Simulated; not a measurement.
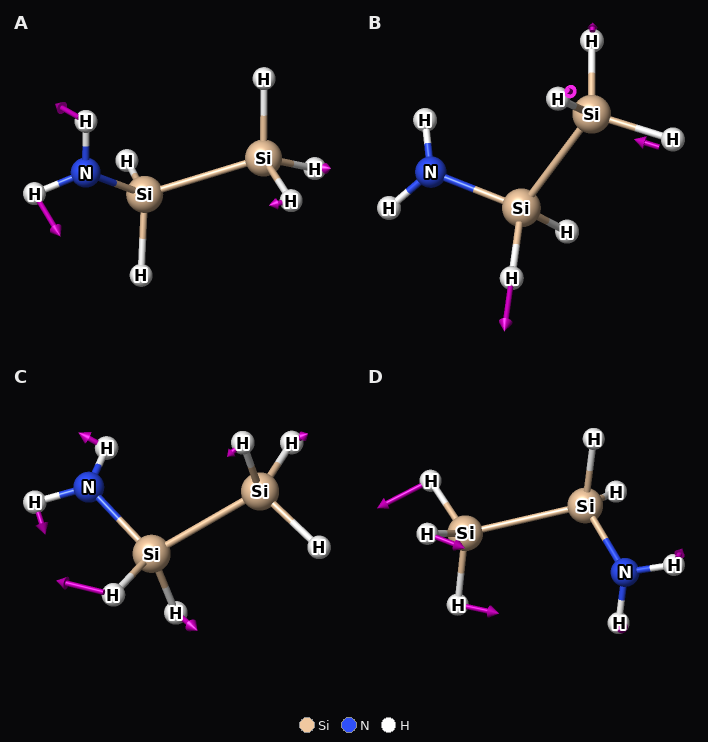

4 normal modes of one molecule or complex, as arrows. Harmonic vibrations computed with RKS PBE0-D4/def2-TZVP at a stationary point of the same level.

Question: Match the panels to the wavenumbers 196 cm⁻¹, 509 cm⁻¹, 692 cm⁻¹, 2209 cm⁻¹.

Answer: A: 196 cm⁻¹
B: 2209 cm⁻¹, out-of-phase stretching of 2 Si–H bonds
C: 692 cm⁻¹, angle bending
D: 509 cm⁻¹, H–Si–Si bending

The PBE0-D4/def2-TZVP vibrational analysis behind this (10 atoms in its input) needed 34 s (wall time) on 8 threads of Arm Neoverse V1. The host was shared with other jobs. The program was a development build.
